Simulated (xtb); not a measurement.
Run report: Si$_{2}$P$_{2}$H$_{8}$, energy and gradient calculation

Si$_{2}$P$_{2}$H$_{8}$, SMILES P[SiH2][SiH2]P, computed with GFN1-xTB (xtb 6.7.1).

The geometry comes from this level: GFN2-xTB.

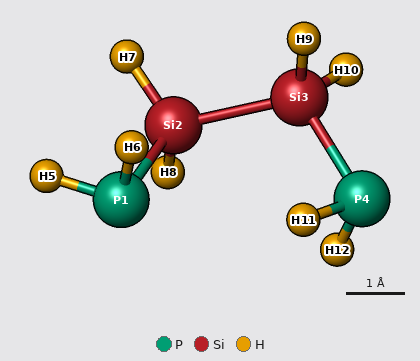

**Figure 1.** The structure as given in the input (ball-and-stick view, seen at a tilt; atoms are numbered from 1 in the order of the input).

**Input (geom.xyz)**
```
12

P     -2.01822000     0.61063000    -0.58970000
Si     0.17173000     1.10450000    -0.69131000
Si     1.30233000    -0.35845000     0.73979000
P      0.56904000    -2.47285000     0.60722000
H     -2.46251000     1.88316000    -0.88519000
H     -2.13259000     0.82762000     0.77199000
H      0.41995000     2.52159000    -0.38949000
H      0.50791000     0.92914000    -2.11150000
H      1.15852000    -0.00368000     2.15924000
H      2.74099000    -0.41046000     0.45992000
H     -0.77043000    -2.13424000     0.70458000
H      0.51327000    -2.49695000    -0.77552000
```

Machine: 1 thread of Intel Xeon (Granite Rapids), 64 GiB of memory available, shared host.

Launched with:
```bash
xtb --grad --gfn1 -- geom.xyz | tee run.log
```

**Log**
```
* xtb version 6.7.1
   ID    Z sym.   atoms
    1   15 P      1, 4
    2   14 Si     2, 3
    3    1 H      5-12

           -------------------------------------------------
          |                Calculation Setup                |
           -------------------------------------------------

          program call               : xtb --grad --gfn1 -- geom.xyz
          coordinate file            : geom.xyz
          omp threads                :                     1

########################################################################
[WARNING] Please study the warnings concerning your input carefully
-1- prog_main_parseArguments: The use of '--gfn1' is discouraged, please use '--gfn 1' next time
########################################################################

           -------------------------------------------------
          |                 G F N 1 - x T B                 |
           -------------------------------------------------

      * Hamiltonian:
        H0-scaling (s, p, d)           1.850000    2.250000    2.000000
        zeta-weighting                 0.000000
      * Dispersion:
        s8                             2.400000
        a1                             0.630000
        a2                             5.000000
        s9                             0.000000
      * Repulsion:
        kExp                           1.500000
        rExp                           1.000000
      * Coulomb:
        alpha                          2.000000
        third order                    atomic
        anisotropic                    false
      * Halogen bond correction:
        rad-scale                      1.300000
        damping                        0.440000

          ...................................................
          :                      SETUP                      :
          :.................................................:
          :  # basis functions                  56          :
          :  # atomic orbitals                  52          :
          :  # shells                           28          :
          :  # electrons                        26          :
          :  # halogen bonds                     0          :
          :  max. iterations                   250          :
          :  Hamiltonian                  GFN1-xTB          :
          :  restarted?                      false          :
          :  GBSA solvation                  false          :
          :  PC potential                    false          :
          :  electronic temp.          300.0000000     K    :
          :  accuracy                    1.0000000          :
          :  -> integral cutoff          0.2500000E+02      :
          :  -> integral neglect         0.1000000E-07      :
          :  -> SCF convergence          0.1000000E-05 Eh   :
          :  -> wf. convergence          0.2000000E-04 e    :
          :  Broyden damping             0.4000000          :
          :  net charge                          0          :
          :  unpaired electrons                  0          :
          ...................................................

 iter      E             dE          RMSdq      gap      omega  full diag
   1    -13.2655339 -0.132655E+02  0.441E+00    3.62       0.0  T
   2    -13.3291896 -0.636557E-01  0.310E+00    4.32       1.0  T
   3    -13.3746374 -0.454478E-01  0.168E+00    3.80       1.0  T
   4    -13.3874025 -0.127651E-01  0.248E-01    4.02       1.0  T
   5    -13.3878700 -0.467556E-03  0.588E-02    4.01       1.0  T
   6    -13.3879319 -0.618501E-04  0.202E-02    4.01       1.4  T
   7    -13.3879371 -0.518325E-05  0.346E-03    4.01       8.3  T
   8    -13.3879371 -0.166519E-07  0.106E-03    4.01      27.1  T
   9    -13.3879371 -0.608597E-08  0.914E-05    4.01     315.9  T
  10    -13.3879371 -0.258300E-10  0.348E-05    4.01     830.6  T

   *** convergence criteria satisfied after 10 iterations ***

         #    Occupation            Energy/Eh            Energy/eV
      -------------------------------------------------------------
         1        2.0000           -0.7449885             -20.2722
       ...           ...                  ...                  ...
         7        2.0000           -0.4840967             -13.1729
         8        2.0000           -0.4728992             -12.8682
         9        2.0000           -0.4703176             -12.7980
        10        2.0000           -0.4627425             -12.5919
        11        2.0000           -0.4330681             -11.7844
        12        2.0000           -0.4090518             -11.1309
        13        2.0000           -0.3942240             -10.7274 (HOMO)
        14                         -0.2467448              -6.7143 (LUMO)
        15                         -0.2448248              -6.6620
        16                         -0.2099574              -5.7132
        17                         -0.2033302              -5.5329
        18                         -0.1862180              -5.0672
       ...                                ...                  ...
        52                          1.6576630              45.1073
      -------------------------------------------------------------
                  HL-Gap            0.1474792 Eh            4.0131 eV
             Fermi-level           -0.3204844 Eh           -8.7208 eV

 SCC (total)                   0 d,  0 h,  0 min,  0.012 sec
 SCC setup                      ...        0 min,  0.000 sec (  0.685%)
 Dispersion                     ...        0 min,  0.000 sec (  0.210%)
 classical contributions        ...        0 min,  0.000 sec (  0.122%)
 integral evaluation            ...        0 min,  0.003 sec ( 24.702%)
 iterations                     ...        0 min,  0.003 sec ( 24.570%)
 molecular gradient             ...        0 min,  0.006 sec ( 48.751%)
 printout                       ...        0 min,  0.000 sec (  0.896%)

         :::::::::::::::::::::::::::::::::::::::::::::::::::::
         ::                     SUMMARY                     ::
         :::::::::::::::::::::::::::::::::::::::::::::::::::::
         :: total energy             -13.292413470472 Eh    ::
         :: gradient norm              0.023131289658 Eh/a0 ::
         :: HOMO-LUMO gap              4.013112365591 eV    ::
         ::.................................................::
         :: SCC energy               -13.387937079649 Eh    ::
         :: -> electrostatic           0.005362003894 Eh    ::
         :: repulsion energy           0.101424681706 Eh    ::
         :: dispersion energy         -0.005901072528 Eh    ::
         :: halogen bond corr.         0.000000000000 Eh    ::
         :: add. restraining           0.000000000000 Eh    ::
         :: total charge              -0.000000000000 e     ::
         :::::::::::::::::::::::::::::::::::::::::::::::::::::

           -------------------------------------------------
          |                Property Printout                |
           -------------------------------------------------

    * Orbital Energies and Occupations

         #    Occupation            Energy/Eh            Energy/eV
      -------------------------------------------------------------
         1        2.0000           -0.7449885             -20.2722
         2        2.0000           -0.7429841             -20.2176
         3        2.0000           -0.6351507             -17.2833
         4        2.0000           -0.5895273             -16.0419
         5        2.0000           -0.5122186             -13.9382
         6        2.0000           -0.5059281             -13.7670
         7        2.0000           -0.4840967             -13.1729
         8        2.0000           -0.4728992             -12.8682
         9        2.0000           -0.4703176             -12.7980
        10        2.0000           -0.4627425             -12.5919
        11        2.0000           -0.4330681             -11.7844
        12        2.0000           -0.4090518             -11.1309
        13        2.0000           -0.3942240             -10.7274 (HOMO)
        14                         -0.2467448              -6.7143 (LUMO)
        15                         -0.2448248              -6.6620
        16                         -0.2099574              -5.7132
        17                         -0.2033302              -5.5329
        18                         -0.1862180              -5.0672
        19                         -0.1689575              -4.5976
        20                         -0.1612753              -4.3885
        21                         -0.1502386              -4.0882
        22                         -0.1363549              -3.7104
        23                         -0.1189050              -3.2356
        24                         -0.1002089              -2.7268
       ...                                ...                  ...
        52                          1.6576630              45.1073
      -------------------------------------------------------------
                  HL-Gap            0.1474792 Eh            4.0131 eV
             Fermi-level           -0.3204844 Eh           -8.7208 eV

  Mulliken/CM5 charges         n(s)   n(p)   n(d)
     1P    -0.07421 -0.24899   1.736  3.288  0.050
     2Si    0.10592 -0.07250   1.307  2.038  0.549
     3Si    0.11194 -0.06702   1.309  2.039  0.541
     4P    -0.06418 -0.23718   1.739  3.278  0.047
     5H     0.04902  0.13999   0.951  0.000  0.000
     6H     0.04358  0.13425   0.956  0.000  0.000
     7H    -0.06665  0.01822   1.067  0.000  0.000
     8H    -0.06608  0.01932   1.066  0.000  0.000
     9H    -0.06575  0.01962   1.066  0.000  0.000
    10H    -0.06545  0.02055   1.065  0.000  0.000
    11H     0.04457  0.13577   0.955  0.000  0.000
    12H     0.04728  0.13798   0.953  0.000  0.000

Wiberg/Mayer (AO) data.
largest (>0.10) Wiberg bond orders for each atom

 ---------------------------------------------------------------------------
     #   Z sym  total        # sym  WBO       # sym  WBO       # sym  WBO
 ---------------------------------------------------------------------------
     1  15 P    3.175 --     2 Si   1.194     5 H    0.928     6 H    0.925
     2  14 Si   4.329 --     1 P    1.194     3 Si   1.003     8 H    0.908
                             7 H    0.907
     3  14 Si   4.303 --     4 P    1.186     2 Si   1.003    10 H    0.910
                             9 H    0.907
     4  15 P    3.177 --     3 Si   1.186    12 H    0.925    11 H    0.925
     5   1 H    0.999 --     1 P    0.928
     6   1 H    1.001 --     1 P    0.925
     7   1 H    0.991 --     2 Si   0.907
     8   1 H    0.989 --     2 Si   0.908
     9   1 H    0.989 --     3 Si   0.907
    10   1 H    0.989 --     3 Si   0.910
    11   1 H    1.003 --     4 P    0.925
    12   1 H    1.001 --     4 P    0.925
 ---------------------------------------------------------------------------

Topologies differ in total number of bonds
Writing topology from bond orders to xtbtopo.mol

 dipole moment from electron density (au)
     X       Y       Z
  -0.3841   0.3983  -0.0314  total (Debye):    1.409

           -------------------------------------------------
          | TOTAL ENERGY              -13.292413470472 Eh   |
          | GRADIENT NORM               0.023131289658 Eh/α |
          | HOMO-LUMO GAP               4.013112365591 eV   |
           -------------------------------------------------

------------------------------------------------------------------------
------------------------------------------------------------------------
 total:
 *  cpu-time:     0 d,  0 h,  0 min,  0.019 sec
 * ratio c/w:     1.000 speedup
 SCF:
 *  cpu-time:     0 d,  0 h,  0 min,  0.012 sec
 * ratio c/w:     1.000 speedup
```

**Standard error**
```
normal termination of xtb
```

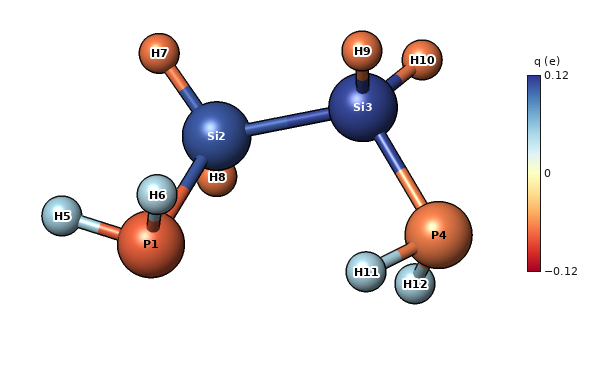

**Figure 2.** Mulliken charges, as the colour of each atom (ball-and-stick view, seen at a tilt; atoms are numbered from 1 in the order of the input). By element: P −0.07 to −0.06, Si +0.11 and H −0.07 to +0.05 e.

**Summary**

```csv
quantity,value
outcome,converged
electrons treated,26
total energy,−13.292413 hartree
dispersion energy,−0.005901 hartree
basis functions,56
largest force,0.519 eV/Å
HOMO,−10.73 eV
LUMO,−6.71 eV
dipole moment,1.41 D
peak memory,0.07 GiB
```
